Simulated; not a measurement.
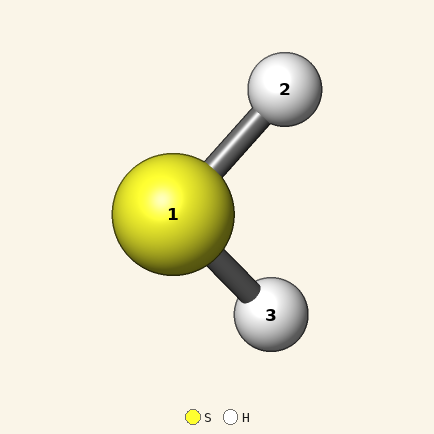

Atoms carry their numbers in the input. Computed geometry: PBE0-D4/def2-TZVP optimisation.

How are the neighbours of atom 1 arranged?

Answer. S1 has 2 neighbours (H2 at 1.34, H3 at 1.34 Å); the arrangement is bent.

Cost: a run of the PBE0-D4/def2-TZVP relaxation behind this (3 atoms in its input) took 0.95 s (wall time) on 4 threads of Arm Neoverse N1. The host was shared, so the time is rough. The program was a development build.
